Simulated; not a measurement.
Ga31CuAs31: several calculations on one system

Part 1: Relaxation

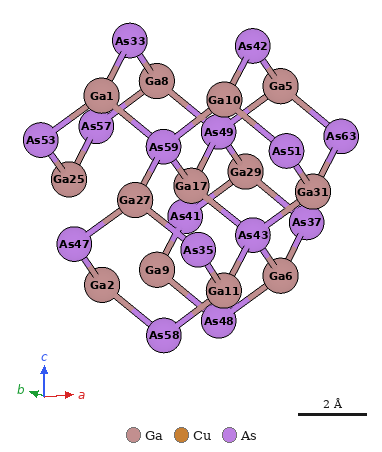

This is the input geometry for a relaxation of a defect cell of composition Ga31CuAs31 (cell charge +1). The picture is a ball-and-stick view of the atoms within 5.0 Å of the atom that moves most (axes of the cell of the calculation (origin shifted)), seen slightly off an axis.

Level of theory: DFT, PBEsol, PAW, plane waves.

(plane-wave cutoff 420 eV; k-point mesh 1 × 1 × 1; mesh shifted by (0.25, 0.25, 0.25); collinear spin; atoms relaxed in a fixed cell; force threshold 0.03 eV/Å; at most 80 steps)

```
CELL_PARAMETERS angstrom
11.32000 0.00000 0.00000
0.00000 11.32000 0.00000
0.00000 0.00000 11.32000
ATOMIC_POSITIONS crystal
Ga 0.99748 0.99691 0.99840
Ga 0.99944 0.99799 0.49842
Ga 0.99800 0.50226 0.00217
Ga 0.00102 0.49851 0.50178
Ga 0.50131 0.00061 0.00264
Ga 0.50094 0.99987 0.50215
Ga 0.49820 0.50257 0.00006
Ga 0.24900 0.25111 0.99955
Ga 0.25029 0.25251 0.50097
Ga 0.24913 0.75149 0.00411
Ga 0.24758 0.75150 0.49949
Ga 0.75147 0.25043 0.00022
Ga 0.75048 0.25124 0.49730
Ga 0.74791 0.75274 0.00086
Ga 0.74548 0.75018 0.50341
Ga 0.25049 0.00090 0.24614
Ga 0.25093 0.00028 0.74979
Ga 0.24979 0.50251 0.24720
Ga 0.25245 0.49571 0.75085
Ga 0.74565 0.99894 0.25066
Ga 0.74828 0.00337 0.74703
Ga 0.74783 0.49917 0.25087
Ga 0.74917 0.50108 0.74801
Ga 0.99794 0.25255 0.24846
Ga 0.00209 0.24989 0.75001
Ga 0.99899 0.74979 0.25001
Ga 0.99923 0.75269 0.74880
Ga 0.50251 0.24949 0.24955
Ga 0.49788 0.25047 0.75052
Ga 0.49838 0.75139 0.25199
Ga 0.49789 0.75154 0.75089
Cu 0.50048 0.49915 0.49976
As 0.12561 0.12553 0.12506
As 0.12645 0.62851 0.12709
As 0.12659 0.62239 0.62617
As 0.62733 0.12671 0.12416
As 0.62236 0.12690 0.62433
As 0.62779 0.62729 0.12391
As 0.62335 0.62348 0.62460
As 0.37567 0.37479 0.12262
As 0.37545 0.37482 0.62402
As 0.37629 0.87678 0.12716
As 0.37663 0.87643 0.62763
As 0.87383 0.37513 0.12602
As 0.87550 0.37160 0.62473
As 0.87681 0.87479 0.12877
As 0.87509 0.87587 0.62427
As 0.37547 0.12703 0.37472
As 0.37376 0.12305 0.87406
As 0.37704 0.62586 0.37675
As 0.37633 0.62726 0.87651
As 0.87374 0.12512 0.37525
As 0.87534 0.12489 0.87247
As 0.87564 0.62489 0.37610
As 0.87411 0.62516 0.87511
As 0.12771 0.37282 0.37658
As 0.12526 0.37256 0.87213
As 0.12542 0.87305 0.37314
As 0.12490 0.87417 0.87160
As 0.62552 0.37630 0.37539
As 0.62611 0.37490 0.87898
As 0.62525 0.87624 0.37465
As 0.62348 0.87444 0.87848
```

Where does the relaxation end?

Answer. Over 11 geometry steps the energy falls by 0.684 eV per cell of the calculation. The largest force component goes from 0.66 to 0.026 eV/Å. Ga17 moves most: 0.49 Å along [−3 3 −1]. By element the largest moves are Ga 0.49 Å, As 0.21 Å, Cu 0.02 Å. The cell stays as it was. Some distances before and after: Ga17–As43 2.430 → 2.590 Å, Ga31–As43 2.414 → 2.529 Å, Ga25–As57 2.405 → 2.487 Å, Ga11–As58 2.419 → 2.487 Å. Among the angles between lasting bonds that change: As43–Ga17–As49 109.0° → 98.1°, Ga17–As43–Ga31 110.0° → 120.2°, Ga10–As59–Ga17 109.7° → 118.9°.

After the run, drawn alike:

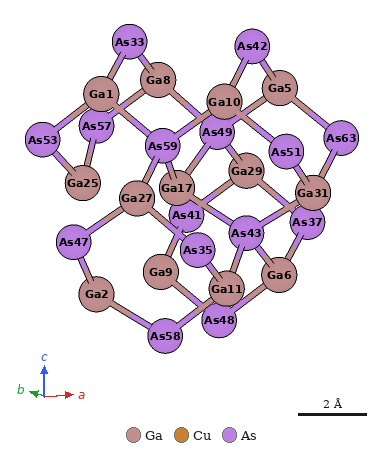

Limits of the set-up: the cell is charged, on a uniform background, and energies carry no finite-size correction.

Part 2: Relaxation

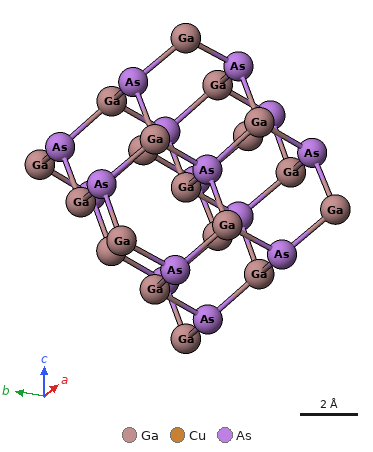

This is the input geometry for a relaxation of a defect cell of composition Ga31CuAs31 (cell charge +1). The picture is a ball-and-stick view of the atoms within 5.8 Å of the atom that moves most (axes of the cell of the calculation (origin shifted)), seen from a free direction.

All numbers below come from an electronic-structure code, DFT, PBEsol, PAW, plane waves.

Settings: plane-wave cutoff 420 eV; k-point mesh 1 × 1 × 1; mesh shifted by (0.25, 0.25, 0.25); no spin polarisation; atoms relaxed in a fixed cell; force threshold 0.03 eV/Å; at most 80 steps.

```
Ga Cu As
1.0
    11.32000    0.00000    0.00000
     0.00000   11.32000    0.00000
     0.00000    0.00000   11.32000
Ga Cu As
31 1 31
Direct
  0.99748 0.99691 0.99840
  0.99944 0.99799 0.49842
  0.99800 0.50226 0.00217
  0.00102 0.49851 0.50178
  0.50131 0.00061 0.00264
  0.50094 0.99987 0.50215
  0.49820 0.50257 0.00006
  0.24900 0.25111 0.99955
  0.25029 0.25251 0.50097
  0.24913 0.75149 0.00411
  0.24758 0.75150 0.49949
  0.75147 0.25043 0.00022
  0.75048 0.25124 0.49730
  0.74791 0.75274 0.00086
  0.74548 0.75018 0.50341
  0.25049 0.00090 0.24614
  0.25093 0.00028 0.74979
  0.24979 0.50251 0.24720
  0.25245 0.49571 0.75085
  0.74565 0.99894 0.25066
  0.74828 0.00337 0.74703
  0.74783 0.49917 0.25087
  0.74917 0.50108 0.74801
  0.99794 0.25255 0.24846
  0.00209 0.24989 0.75001
  0.99899 0.74979 0.25001
  0.99923 0.75269 0.74880
  0.50251 0.24949 0.24955
  0.49788 0.25047 0.75052
  0.49838 0.75139 0.25199
  0.49789 0.75154 0.75089
  0.50048 0.49915 0.49976
  0.12561 0.12553 0.12506
  0.12645 0.62851 0.12709
  0.12659 0.62239 0.62617
  0.62733 0.12671 0.12416
  0.62236 0.12690 0.62433
  0.62779 0.62729 0.12391
  0.62335 0.62348 0.62460
  0.37567 0.37479 0.12262
  0.37545 0.37482 0.62402
  0.37629 0.87678 0.12716
  0.37663 0.87643 0.62763
  0.87383 0.37513 0.12602
  0.87550 0.37160 0.62473
  0.87681 0.87479 0.12877
  0.87509 0.87587 0.62427
  0.37547 0.12703 0.37472
  0.37376 0.12305 0.87406
  0.37704 0.62586 0.37675
  0.37633 0.62726 0.87651
  0.87374 0.12512 0.37525
  0.87534 0.12489 0.87247
  0.87564 0.62489 0.37610
  0.87411 0.62516 0.87511
  0.12771 0.37282 0.37658
  0.12526 0.37256 0.87213
  0.12542 0.87305 0.37314
  0.12490 0.87417 0.87160
  0.62552 0.37630 0.37539
  0.62611 0.37490 0.87898
  0.62525 0.87624 0.37465
  0.62348 0.87444 0.87848
```

Predict the outcome.

Answer. The largest move is that of Ga17, 0.51 Å along [−3 3 −1]. By element the largest moves are Ga 0.51 Å, As 0.23 Å, Cu 0.03 Å. The cell stays as it was. Near-neighbour distances that change, for instance: Ga17–As43 2.430 → 2.587 Å, Ga31–As43 2.414 → 2.531 Å, Ga25–As57 2.405 → 2.490 Å, Ga17–As49 2.417 → 2.491 Å. Among the angles between lasting bonds that change: As43–Ga17–As59 109.0° → 97.0°, As43–Ga17–As49 109.0° → 97.5°, Ga17–As43–Ga31 110.0° → 121.0°. The energy falls by 0.701 eV per cell of the calculation in 10 geometry steps. Largest force component: 0.66 eV/Å at the start, 0.025 eV/Å at the end. The run took 14 s on 1 × NVIDIA GB200 with 8 threads of Arm Neoverse-V2, peak memory 2.1 GiB.

After the run, drawn alike:

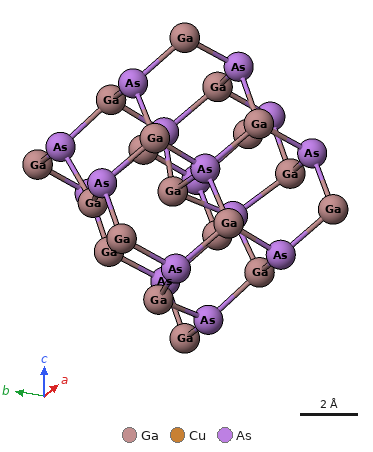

Limits of the set-up: the cell is charged, on a uniform background, and energies carry no finite-size correction.

Part 3: Defect

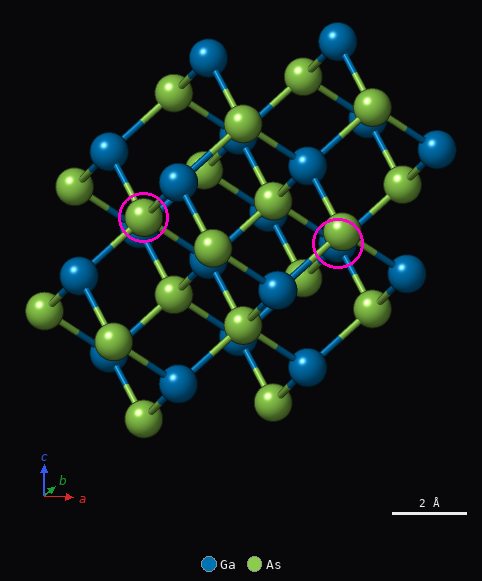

Perfect GaAs. The picture is a ball-and-stick view of the atoms within 6.4 Å of one point, seen slightly off an axis.

The calculation used an electronic-structure code, DFT, PBEsol, PAW, plane waves. Set-up: plane-wave cutoff 420 eV; k-point mesh 1 × 1 × 1; mesh shifted by (0.25, 0.25, 0.25); collinear spin. Fermi-Dirac smearing of 0.01 eV. A uniform background neutralises the charged cell. The axes drawn are those of the host's conventional cell.

A gallium atom is replaced by copper and an arsenic atom is taken out (a vacancy), the two sites 6.2 Å apart at the ringed places, in charge state +1. The supercell has 64 sites, and the atoms are relaxed at the host's cell.

How do the neighbours respond?

Answer. In the host the Ga atom has 4 As at 2.45 Å; the Cu atom ends with 4 As at 2.33 to 2.37 Å. Around the empty As site the host had 4 Ga at 2.45 Å; after relaxation the nearest atoms are 2 Ga at 2.02 Å. Of the host's atoms, a gallium atom moves furthest from its site, by 0.48 Å. The cell's net moment is 1.98 μB.

The relaxed defect, seen from the same direction:

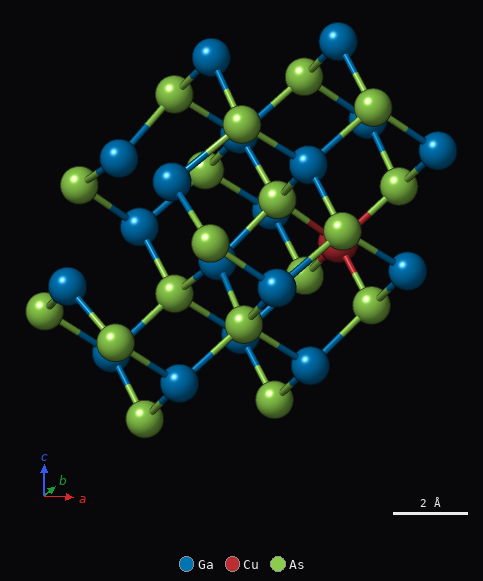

Limits of the set-up: the cell is charged, on a uniform background, and energies carry no finite-size correction.
